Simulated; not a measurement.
## Zr/AlN/TaC: current against voltage

Wanted: I(V) for Zr/AlN/TaC. The lower electrode is Zr hcp(0001), the upper one TaC rock salt(111); the barrier is AlN zinc blende(111) (whole bilayers). In the first transport cell, after relaxation, the nearest pair of electrode and barrier is Zr–N at 2.12 Å, along the normal, at the lower face and Ta–Al at 3.20 Å, at a slant, at the upper one. All share a net of side 3.111 Å, which strains the lower electrode by -3.7 %, the upper one by -1.8 % and the barrier by +0.0 %, against typed lattice constants near PBE's. The first steps treat the bulk electrodes alone.

Method: PBE DFT, plane waves, PAW files, in the first sound run; inputs show where later runs differ.

**1. Starting point**

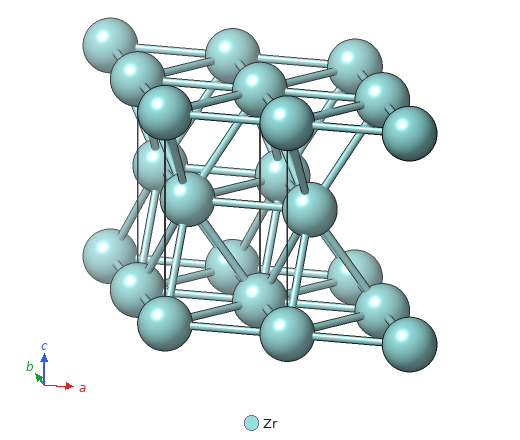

The cell as given, slightly off an axis (zirconium light teal). 2×2×1 cells are drawn. Some periodic images of atoms are drawn too.

**2. Layer spacing of the electrode, 2 atoms, electrode Zr hcp(0001)**

The electrode is held to the junction's net and relaxed along the normal; its spacing is used for the ideal lead layers.

Input file input.yaml:

```yaml
crystal:
  lattice:
    - [3.111, 0.0, 0.0]
    - [-1.5555, 2.6942050312, 0.0]
    - [0.0, 0.0, 5.3033315789]
  atoms:
    - { symbol: Zr, position: [0.0, 0.0, 0.0] }
    - { symbol: Zr, position: [0.3333333333, 0.6666666667, 0.5] }
kpoints:
  mp_grid: { grid: [12, 12, 6] }
scf:
  occupations: { method: fermi_dirac, width: 0.1 }
  max_iter: 150
hamiltonian:
  xc: pbe
relax:
  f_tol: 0.01
  max_steps: 40
  cell: { fix: [a, b, angles] }
```

On the command line:

```
$ dft run input.yaml --threads 4 --pin off --max-ram 16384MiB --backend cpu --events-out ev --progress --plain --runs-dir out
```

Numbers of over 12 decimals in the logs are rounded to 6 here.

The log of the run:

```text
Engine: dft, aarch64-unknown-linux-gnu
Pseudopotentials: kind: paw
Pseudopotential: Zr, paw, valence charge 12, recommended cutoff 420 eV (normal), Zr.paw
Functional definition: PBE
  parameter kappa = 0.804
  parameter beta = 0.066725
  exchange = pbe_x(kappa = kappa, mu = beta*pi^2/3)
  correlation = pbe_c(beta = beta)
Crystal: 2 atoms, lattice volume = 44.451 Å³
Basis set: ecut = 420 eV, 881 PW (Γ), exchange–correlation on 48×48×72 points (8 copies of the dense FFT grid, shifted against one another)
Bands: 16, of which v1, the nominal top of the filled ones, is band 12 counted from 1 (11 counted from 0)
Symmetry: 24 space group operations
Space group: P63/mmc (ITA 194), of the structure as read, at distance tolerance 3.5e-5 Å
k-points: 76 of 864
Non-local potential: Zr, projectors of the file, l = 0: 3, l = 1: 2, l = 2: 2, l = 3: 2
PAW form: soft (Blöchl's): semilocal exchange-correlation on the pseudo side does not see the compensation charge
PAW one-centre angular grid: Zr, 590 points (default); XC on 64 Gauss nodes
Initial density: superposition of atomic densities (neutral atoms: chi_scale 0, normalization atom), corrected by the library's trained network
Initial wavefunctions: pseudopotential atomic-orbital guess
Functional: x = pbe(κ = 0.804, μ = 0.219515), c = pbe(β = 0.066725)
SCF iter   1: F=—  HF=-8367.641135 eV  |F-HF|=—  |Δ(HF+E_count)|=         —  Δρ=2.59e-3  dr2=1.06e-3  ethr=1.77e-3  ⟨swp⟩=4.8  Hψ=5164  notcnv=0
preconditioner: auto → Kerker (q_TF=auto, 2.462 Å⁻¹)  [metal: Δε(μ)=0.024 eV  Ē_g=3.267 eV  σ=0.100 eV  W_gap=0.06  n_scr=10 (ndim 8)  ℏωp=15.8 eV  f_vac=0.000  D(μ)=2.39/eV (n_scr^D=22)]
SCF iter   2: F=—  HF=-8367.640347 eV  |F-HF|=—  |Δ(HF+E_count)|=   7.88e-4  Δρ=1.57e-3  dr2=4.56e-4  ethr=4.43e-6  ⟨swp⟩=2.8  Hψ=2681  notcnv=0
SCF iter   3: F=—  HF=-8367.640644 eV  |F-HF|=—  |Δ(HF+E_count)|=   2.97e-4  Δρ=3.16e-4  dr2=2.61e-5  ethr=1.90e-6  ⟨swp⟩=2.9  Hψ=2244  notcnv=0
SCF iter   4: F=—  HF=-8367.640660 eV  |F-HF|=—  |Δ(HF+E_count)|=   1.56e-5  Δρ=1.37e-4  dr2=5.48e-6  ethr=1.09e-7  ⟨swp⟩=2.1  Hψ=2026  notcnv=0
iter 5 did not close the SCF: its close was put off for the readings that it lacked (scf_convergence_deferred on its scf_iter line)
SCF iter   5: F=-8367.640658 eV  HF=-8367.640658 eV  |F-HF|=1.50e-8  |Δ(HF+E_count)|=   1.22e-6  Δρ=1.59e-5  dr2=7.35e-8  ethr=2.29e-8  ⟨swp⟩=2.0  Hψ=1949  notcnv=0
SCF iter   6: F=-8367.640658 eV  HF=-8367.640658 eV  |F-HF|=2.02e-9  |Δ(HF+E_count)|=   5.16e-9  Δρ=4.27e-6  dr2=4.54e-9  ethr=3.06e-10  ⟨swp⟩=2.0  Hψ=4605  notcnv=0
SCF 1 converged in 6 iterations: F = -8367.640658 eV  dr2 = 4.54e-9
  greatest PAW one-centre occupation: 0.996 electrons in one spin orbital (limit 2), on the Zr atom at site 1 (counted from 0), in its partial waves of l = 0
relax step   1: F+E_penalty+E_count = -8367.64065845 eV  Δ(F+E_penalty+E_count) = +0.000e0 eV  max|allowed force component| = 7.864e-17 eV/Å  Δτ_max = 0.0000 Å  P = +4.839 GPa  Ω = 44.451 Å³  fix = [a, b, alpha, beta, gamma]  reactions: a +6.370, b +6.370 GPa  (6 SCF iters, dr2 threshold 1.00e-7 eV, accepted)
Crystal: 2 atoms, lattice volume = 45.202 Å³
Basis set: ecut = 420 eV, 895 PW (Γ), exchange–correlation on 48×48×72 points (8 copies of the dense FFT grid, shifted against one another)
Initial density: handed on by an earlier stage of this run
Initial wavefunctions: those handed on with the density
iter 1 solved again at ethr=2.27e-6 eV; its pass at ethr=3.10e-3 eV (dr2=5.44e-4 eV) is discarded
SCF iter   1: F=—  HF=-8367.643085 eV  |F-HF|=—  |Δ(HF+E_count)|=         —  Δρ=1.07e-3  dr2=5.33e-4  ethr=2.27e-6  ⟨swp⟩=2.3  Hψ=8509  notcnv=0
preconditioner: auto → Kerker (q_TF=auto, 2.455 Å⁻¹)  [metal: Δε(μ)=0.008 eV  Ē_g=3.225 eV  σ=0.100 eV  W_gap=0.02  n_scr=10 (ndim 8)  ℏωp=15.6 eV  f_vac=0.000  D(μ)=2.44/eV (n_scr^D=22)]
SCF iter   2: F=—  HF=-8367.643002 eV  |F-HF|=—  |Δ(HF+E_count)|=   8.25e-5  Δρ=6.54e-4  dr2=2.12e-4  ethr=2.22e-6  ⟨swp⟩=1.0  Hψ=1216  notcnv=0
SCF iter   3: F=—  HF=-8367.642950 eV  |F-HF|=—  |Δ(HF+E_count)|=   5.26e-5  Δρ=7.13e-5  dr2=1.32e-6  ethr=8.84e-7  ⟨swp⟩=2.1  Hψ=1627  notcnv=0
SCF iter   4: F=—  HF=-8367.642992 eV  |F-HF|=—  |Δ(HF+E_count)|=   4.25e-5  Δρ=1.16e-5  dr2=3.28e-8  ethr=5.52e-9  ⟨swp⟩=2.6  Hψ=2150  notcnv=0
iter 5 did not close the SCF: its close was put off for the readings that it lacked (scf_convergence_deferred on its scf_iter line)
SCF iter   5: F=-8367.642992 eV  HF=-8367.642992 eV  |F-HF|=6.00e-10  |Δ(HF+E_count)|=   1.43e-8  Δρ=2.04e-6  dr2=1.03e-9  ethr=1.37e-10  ⟨swp⟩=2.0  Hψ=1916  notcnv=0
SCF iter   6: F=-8367.642992 eV  HF=-8367.642992 eV  |F-HF|=1.09e-11  |Δ(HF+E_count)|=  6.48e-10  Δρ=3.61e-7  dr2=3.82e-11  ethr=4.28e-12  ⟨swp⟩=1.2  Hψ=3591  notcnv=0
SCF 2 converged in 6 iterations: F = -8367.642992 eV  dr2 = 3.82e-11
relax step   2: F+E_penalty+E_count = -8367.64299227 eV  Δ(F+E_penalty+E_count) = -2.334e-3 eV  max|allowed force component| = 1.099e-16 eV/Å  Δτ_max = 0.0000 Å  P = +3.010 GPa  Ω = 45.202 Å³  energy of the carried Pulay correction = -9.168e-5 eV  fix = [a, b, alpha, beta, gamma]  reactions: a +4.858, b +4.858 GPa  (6 SCF iters, dr2 threshold 2.00e-7 eV, accepted)
Crystal: 2 atoms, lattice volume = 44.993 Å³
Basis set: ecut = 420 eV, 893 PW (Γ), exchange–correlation on 48×48×72 points (8 copies of the dense FFT grid, shifted against one another)
iter 1 solved again at ethr=1.18e-7 eV; its pass at ethr=3.10e-3 eV (dr2=2.83e-5 eV) is discarded
SCF iter   1: F=—  HF=-8367.643465 eV  |F-HF|=—  |Δ(HF+E_count)|=         —  Δρ=3.00e-4  dr2=4.18e-5  ethr=1.18e-7  ⟨swp⟩=2.8  Hψ=7821  notcnv=0
preconditioner: auto → Kerker (q_TF=auto, 2.457 Å⁻¹)  [metal: Δε(μ)=0.007 eV  Ē_g=3.238 eV  σ=0.100 eV  W_gap=0.02  n_scr=10 (ndim 8)  ℏωp=15.7 eV  f_vac=0.000  D(μ)=2.43/eV (n_scr^D=22)]
SCF iter   2: F=—  HF=-8367.643495 eV  |F-HF|=—  |Δ(HF+E_count)|=   3.01e-5  Δρ=1.82e-4  dr2=1.61e-5  ethr=1.18e-7  ⟨swp⟩=1.0  Hψ=1216  notcnv=0
SCF iter   3: F=-8367.643491 eV  HF=-8367.643491 eV  |F-HF|=1.44e-8  |Δ(HF+E_count)|=   4.03e-6  Δρ=1.93e-5  dr2=1.46e-7  ethr=8.33e-10  ⟨swp⟩=3.2  Hψ=4973  notcnv=0
SCF 3 converged in 3 iterations: F = -8367.643491 eV  dr2 = 1.46e-7
relax step   3: F+E_penalty+E_count = -8367.64349057 eV  Δ(F+E_penalty+E_count) = -4.983e-4 eV  max|allowed force component| = 7.864e-17 eV/Å  Δτ_max = 0.0000 Å  P = +3.503 GPa  Ω = 44.993 Å³  energy of the carried Pulay correction = -6.629e-5 eV  fix = [a, b, alpha, beta, gamma]  reactions: a +5.272, b +5.272 GPa  (3 SCF iters, dr2 threshold 2.00e-7 eV, accepted)
Initial wavefunctions: pseudopotential atomic-orbital guess (no wavefunctions were taken with the density)
iter 1 solved again at ethr=5.88e-8 eV; its pass at ethr=3.10e-3 eV (dr2=1.41e-5 eV) is discarded
SCF iter   1: F=—  HF=-8367.643522 eV  |F-HF|=—  |Δ(HF+E_count)|=         —  Δρ=2.91e-5  dr2=1.67e-7  ethr=5.88e-8  ⟨swp⟩=3.6  Hψ=9078  notcnv=0
preconditioner: auto → Kerker (q_TF=auto, 2.457 Å⁻¹)  [metal: Δε(μ)=0.006 eV  Ē_g=3.237 eV  σ=0.100 eV  W_gap=0.01  n_scr=10 (ndim 8)  ℏωp=15.7 eV  f_vac=0.000  D(μ)=2.43/eV (n_scr^D=22)]
SCF iter   2: F=—  HF=-8367.643559 eV  |F-HF|=—  |Δ(HF+E_count)|=   3.64e-5  Δρ=1.73e-5  dr2=7.38e-8  ethr=6.97e-10  ⟨swp⟩=1.2  Hψ=1265  notcnv=0
SCF iter   3: F=—  HF=-8367.643559 eV  |F-HF|=—  |Δ(HF+E_count)|=   4.58e-8  Δρ=2.53e-6  dr2=7.30e-10  ethr=3.08e-10  ⟨swp⟩=1.1  Hψ=1232  notcnv=0
SCF iter   4: F=-8367.643559 eV  HF=-8367.643559 eV  |F-HF|=5.46e-12  |Δ(HF+E_count)|=   2.03e-9  Δρ=2.44e-7  dr2=1.10e-11  ethr=1.00e-12  ⟨swp⟩=4.1  Hψ=6436  notcnv=0
SCF 4 converged in 4 iterations: F = -8367.643559 eV  dr2 = 1.10e-11
relax step   4: F+E_penalty+E_count = -8367.64355881 eV  Δ(F+E_penalty+E_count) = -6.824e-5 eV  max|allowed force component| = 8.789e-17 eV/Å  Δτ_max = 0.0000 Å  P = +3.504 GPa  Ω = 44.993 Å³  fix = [a, b, alpha, beta, gamma]  reactions: a +5.272, b +5.272 GPa  stress off target by 3.24e-2 GPa on what of the cell is left free  SCF on the basis re-selected at this cell (its energy is not comparable with the rows above)  (4 SCF iters)
basis re-selected at this cell: Δ(F+E_penalty+E_count) = -6.824e-5 eV, ΔP = +0.000 GPa vs the last step (what re-selecting the basis moved, of the pressure what is left beyond the Pulay correction that the steps carried, after the strain that the cell walked since its last selection, with what the two solves' SCF thresholds leave and, on support functions, any second-order correction that the steps lacked; it is no m [...]
SCF converged after 4 iterations
Free energy (F): -8367.643559 eV
Harris-Foulkes:  -8367.643559 eV  (|F-HF|=5.46e-12)
Internal energy: -8367.563502 eV  (E = F + TS)
E sigma→0 (E₀):  -8367.603530 eV
Entropy (-TS):   -0.080057 eV (-40.029 meV/atom)
Fermi energy:    14.502216 eV
--- Per-component energies (eV) ---
  E_band       = -178.777172
  E_kinetic    = 667.548170
  E_local      = -1223.908037  (includes V_loc(G=0)·N_el)
  E_nonlocal   = 161.610006
  E_hartree    = 379.859084
  E_xc         = -323.645076
  E_vxc        = -382.325261  (∫ρ·V_xc dr)
  E_paw        = -5908.488994  (= ΣΔE_a)
  E_vpaw       = -161.420281  (= ΣTr[D̂ρ^β])
  E_aug_tail   = 0.000050  (compensation charges beyond the density's cutoff)
  E_ewald      = -2120.538703
  E_smearing   = -0.080057  (= −TS)
  E_closure    = 0.000000  (closes the sum)
  Σ components = -8367.643559   (vs F -8367.643559, Δ=0.00e0)
--- Forces (eV/Å), atoms counted from 1 ---
  atom   1  Zr    -0.00000000    -0.00000000     0.00000000
  atom   2  Zr     0.00000000     0.00000000     0.00000000
  max |Σ_I F_I| component: 4.63e-17 eV/Å
--- Stress (GPa, compression-positive) ---
        5.271896       0.000000       0.000000
        0.000000       5.271896       0.000000
        0.000000       0.000000      -0.032394
  P = ⅓ Tr σ = 3.5038 GPa (35.038 kbar)
--- Relaxed structure (3 steps of the walk, 3 accepted, 1 SCFs on fresh bases) ---
  F+E_penalty+E_count = -8367.64355881 eV   max|allowed force component| = 8.789e-17 eV/Å   (the final SCF, on the basis selected at the relaxed cell)
  cell:  # Å, volume = 44.9927 Å³
    - [3.111000, 0, 0.0]
    - [-1.555500, 2.694205, 0.0]
    - [0.0, 0.0, 5.367990]
  atoms:
    - { symbol: Zr, position: [9.25185853962002e-18, -5.0885221963063406e-17, 0.0] }
    - { symbol: Zr, position: [0.333333, 0.666667, 0.5] }
```

Wall time 2.7 s (4 threads of Arm Neoverse V1, shared host); peak memory 0.37 GiB; 9.8 s of CPU time.

Relaxation path:

```
step  energy less that of the first step (eV)  largest force component (eV/Å)  pressure (GPa)  volume (Å³)
   1                                   0.0000                          0.0000            4.84        44.45
   2                                  -0.0023                          0.0000            3.01        45.20
   3                                  -0.0028                          0.0000            3.50        44.99
  4*                                  -0.0029                          0.0000            3.50        44.99
```

Relaxation steps marked * repeat the geometry before them on a plane-wave basis chosen anew for their cell, so energy and pressure can jump there.

The run keeps the 24 symmetry operations that it works with, so distortions that break them were not tested.

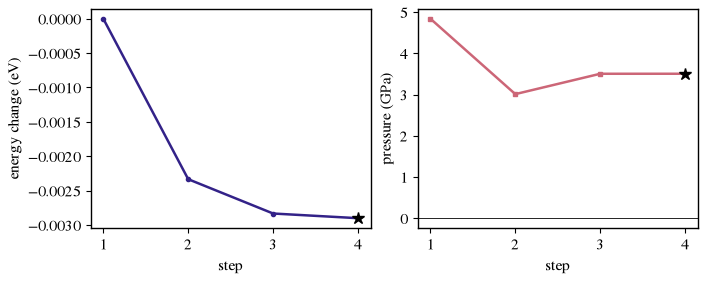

Energy and pressure along the relaxation. Stars mark steps on a basis chosen anew.

```
conventional cell, symmetrised  before  after  change
                         a (Å)   3.111  3.111  +0.0 %
                         b (Å)   3.111  3.111  +0.0 %
                         c (Å)   5.303  5.368  +1.2 %
              volume (Å³/atom)   22.23  22.50  +1.2 %
```

Final coordinates:

```
Zr
1.0
     3.11100    0.00000    0.00000
    -1.55550    2.69421    0.00000
     0.00000    0.00000    5.36799
Zr
2
Direct
  0.00000 0.00000 0.00000
  0.33333 0.66667 0.50000
```

This step gave:

```yaml
free_energy: -8367.6436 eV
fermi_energy: 14.50 eV
pressure: 3.504 GPa
```

The cell grew by 1.2 % in volume.

**3. Layer spacing of the electrode, 6 atoms, electrode TaC rock salt(111)**

System of this step: TaC. The structure is trigonal, space group R-3m (No. 166). Conventional cell: a = 3.111 Å, b = 3.111 Å, c = 7.857 Å, α = 90.00°, β = 90.00°, γ = 120.00°. Nearest to Ta lie 6 C at 2.22 Å. Nearest to C lie 6 Ta at 2.22 Å. Farther neighbours are not listed.

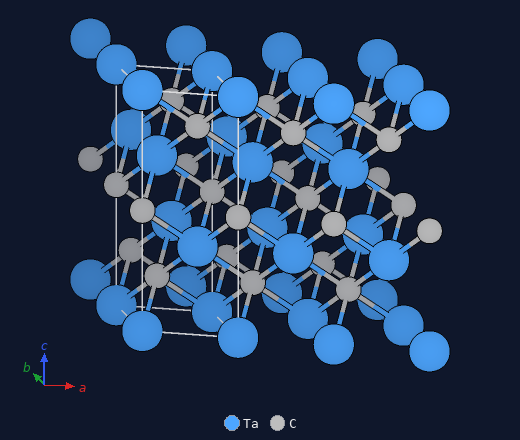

The cell of this step (tantalum blue, carbon light grey). Bonds to atoms that aren't drawn are left out. 3×2×1 cells are drawn. Some periodic images of atoms are drawn too.

The electrode is held to the junction's net and relaxed along the normal; its spacing is used for the ideal lead layers.

input.yaml, the sections that differ from step 2:

```yaml
crystal:
  lattice:
    - [3.111, 0.0, 0.0]
    - [-1.5555, 2.6942050312, 0.0]
    - [0.0, 0.0, 7.8570451376]
  atoms:
    - { symbol: Ta, position: [0.0, 0.0, 0.0] }
    - { symbol: C, position: [0.3333333333, 0.6666666667, 0.1666666667] }
    - { symbol: Ta, position: [0.6666666667, 0.3333333333, 0.3333333333] }
    - { symbol: C, position: [0.0, 0.0, 0.5] }
    - { symbol: Ta, position: [0.3333333333, 0.6666666667, 0.6666666667] }
    - { symbol: C, position: [0.6666666667, 0.3333333333, 0.8333333333] }
kpoints:
  mp_grid: { grid: [12, 12, 4] }
# scf, hamiltonian, relax: as in step 2
```

The log of the run:

```text
[...]
Crystal: 6 atoms, lattice volume = 65.855 Å³
Basis set: ecut = 420 eV, 1275 PW (Γ), exchange–correlation on 48×48×108 points (8 copies of the dense FFT grid, shifted against one another)
Bands: 32, of which v1, the nominal top of the filled ones, is band 26 counted from 1 (25 counted from 0)
Symmetry: 36 space group operations
[...]
k-points: 69 of 576
[...]
SCF iter   1: F=—  HF=-30553.113763 eV  |F-HF|=—  |Δ(HF+E_count)|=         —  Δρ=1.95e-3  dr2=1.63e-3  ethr=1.77e-3  ⟨swp⟩=5.3  Hψ=9008  notcnv=0
[...]
SCF iter   6: F=-30553.113887 eV  HF=-30553.113887 eV  |F-HF|=1.29e-9  |Δ(HF+E_count)|=  8.73e-11  Δρ=2.76e-6  dr2=3.31e-9  ethr=1.96e-10  ⟨swp⟩=4.0  Hψ=6870  notcnv=0
SCF 1 converged in 6 iterations: F = -30553.113887 eV  dr2 = 3.31e-9
[...]
relax step   1: F+E_penalty+E_count = -30553.11388693 eV  Δ(F+E_penalty+E_count) = +0.000e0 eV  max|allowed force component| = 1.348e-26 eV/Å  Δτ_max = 0.0000 Å  P = +7.151 GPa  Ω = 65.855 Å³  fix = [a, b, alpha, beta, gamma]  reactions: a +11.062, b +11.062 GPa  (6 SCF iters, dr2 threshold 1.00e-7 eV, accepted)
Crystal: 6 atoms, lattice volume = 65.709 Å³
[...]
SCF iter   4: F=-30553.114174 eV  HF=-30553.114174 eV  |F-HF|=1.56e-9  |Δ(HF+E_count)|=   3.52e-7  Δρ=6.89e-6  dr2=2.38e-8  ethr=1.18e-9  ⟨swp⟩=4.1  Hψ=7115  notcnv=0
SCF 2 converged in 4 iterations: F = -30553.114174 eV  dr2 = 2.38e-8
relax step   2: F+E_penalty+E_count = -30553.11417427 eV  Δ(F+E_penalty+E_count) = -2.873e-4 eV  max|allowed force component| = 3.122e-27 eV/Å  Δτ_max = 0.0000 Å  P = +7.936 GPa  Ω = 65.709 Å³  energy of the carried Pulay correction = +2.801e-4 eV  fix = [a, b, alpha, beta, gamma]  reactions: a +11.575, b +11.575 GPa  (4 SCF iters, dr2 threshold 6.00e-7 eV, accepted)
Crystal: 6 atoms, lattice volume = 65.781 Å³
[...]
SCF iter   3: F=-30553.114184 eV  HF=-30553.114184 eV  |F-HF|=1.31e-7  |Δ(HF+E_count)|=   6.93e-7  Δρ=2.40e-5  dr2=3.08e-7  ethr=1.18e-9  ⟨swp⟩=4.6  Hψ=7140  notcnv=0
SCF 3 converged in 3 iterations: F = -30553.114184 eV  dr2 = 3.08e-7
relax step   3: F+E_penalty+E_count = -30553.11418407 eV  Δ(F+E_penalty+E_count) = -9.801e-6 eV  max|allowed force component| = 6.600e-27 eV/Å  Δτ_max = 0.0000 Å  P = +7.547 GPa  Ω = 65.781 Å³  energy of the carried Pulay correction = +1.414e-4 eV  fix = [a, b, alpha, beta, gamma]  reactions: a +11.321, b +11.321 GPa  (3 SCF iters, dr2 threshold 6.00e-7 eV, accepted)
[...]
SCF iter   5: F=-30553.114018 eV  HF=-30553.114018 eV  |F-HF|=7.28e-12  |Δ(HF+E_count)|=    0.00e0  Δρ=1.10e-7  dr2=4.27e-12  ethr=1.00e-12  ⟨swp⟩=4.0  Hψ=6996  notcnv=0
SCF 4 converged in 5 iterations: F = -30553.114018 eV  dr2 = 4.27e-12
relax step   4: F+E_penalty+E_count = -30553.11401762 eV  Δ(F+E_penalty+E_count) = +1.665e-4 eV  max|allowed force component| = 8.135e-28 eV/Å  Δτ_max = 0.0000 Å  P = +7.544 GPa  Ω = 65.781 Å³  fix = [a, b, alpha, beta, gamma]  reactions: a +11.319, b +11.319 GPa  stress off target by 6.95e-3 GPa on what of the cell is left free  SCF on the basis re-selected at this cell (its energy is not comparable with the rows above)  (5 SCF iters)
basis re-selected at this cell: Δ(F+E_penalty+E_count) = +1.665e-4 eV, ΔP = -0.003 GPa vs the last step (what re-selecting the basis moved, of the pressure what is left beyond the Pulay correction that the steps carried, after the strain that the cell walked since its last selection, with what the two solves' SCF thresholds leave and, on support functions, any second-order correction that the steps lacked; it is no m [...]
SCF converged after 5 iterations
Free energy (F): -30553.114018 eV
[...]
Internal energy: -30553.054661 eV  (E = F + TS)
E sigma→0 (E₀):  -30553.084339 eV
Entropy (-TS):   -0.059357 eV (-9.893 meV/atom)
Fermi energy:    20.193034 eV
[...]
--- Stress (GPa, compression-positive) ---
       11.319172       0.000000      -0.000000
       -0.000000      11.319172       0.000000
       -0.000000       0.000000      -0.006948
  P = ⅓ Tr σ = 7.5438 GPa (75.438 kbar)
--- Relaxed structure (3 steps of the walk, 3 accepted, 1 SCFs on fresh bases) ---
[...]
cell:  # Å, volume = 65.7812 Å³
    - [3.111000, 0, 0]
    - [-1.555500, 2.694205, 0]
    - [0, 0, 7.848223]
  atoms:
    - { symbol: Ta, position: [0, 0, 0] }
    - { symbol: C, position: [0.333333, 0.666667, 0.166667] }
    - { symbol: Ta, position: [0.666667, 0.333333, 0.333333] }
    - { symbol: C, position: [0, 0, 0.500000] }
    - { symbol: Ta, position: [0.333333, 0.666667, 0.666667] }
    - { symbol: C, position: [0.666667, 0.333333, 0.833333] }
```

Elapsed: 5.7 s, on 4 threads; peak memory 0.44 GiB; 21 s of CPU time.

Relaxation path:

```
step  energy less that of the first step (eV)  largest force component (eV/Å)  pressure (GPa)  volume (Å³)
   1                                   0.0000                          0.0000            7.15        65.86
   2                                  -0.0003                          0.0000            7.94        65.71
   3                                  -0.0003                          0.0000            7.55        65.78
  4*                                  -0.0001                          0.0000            7.54        65.78
```

Relaxation steps marked * repeat the geometry before them on a plane-wave basis chosen anew for their cell, so energy and pressure can jump there.

Forces are held to the 36 operations that the run works with; a distortion that breaks them can't arise in this run.

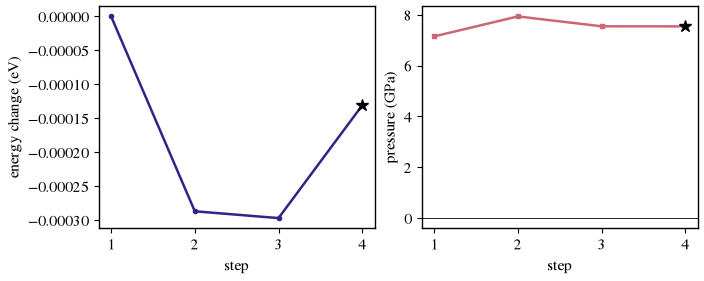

Energy and pressure along the relaxation. Stars mark steps on a basis chosen anew.

```
conventional cell, symmetrised  before  after  change
                         a (Å)   3.111  3.111  +0.0 %
                         b (Å)   3.111  3.111  +0.0 %
                         c (Å)   7.857  7.848  -0.1 %
              volume (Å³/atom)   10.98  10.96  -0.1 %
```

Final coordinates:

```xyz
6
Lattice="3.1110 0.0000 0.0000 -1.5555 2.6942 0.0000 0.0000 0.0000 7.8482" Properties=species:S:1:pos:R:3 pbc="T T T"
Ta    0.0000    0.0000    0.0000
C     0.0000    1.7961    1.3080
Ta    1.5555    0.8981    2.6161
C     0.0000    0.0000    3.9241
Ta    0.0000    1.7961    5.2321
C     1.5555    0.8981    6.5402
```

This step gave:

- free energy: -30553.1140 eV
- Fermi energy: 20.19 eV
- pressure: 7.544 GPa

[end of part 1 of 4]

[Logs are printed without paths, hosts, clocks, repeated set-up lines and the standing remarks that a program may print on its own settings, such as how far it seeks lower states.]

[Hosts, paths, dates, database ids (printed as entryN), source tags and the programs' standing remarks are cut or masked in the printed files.]
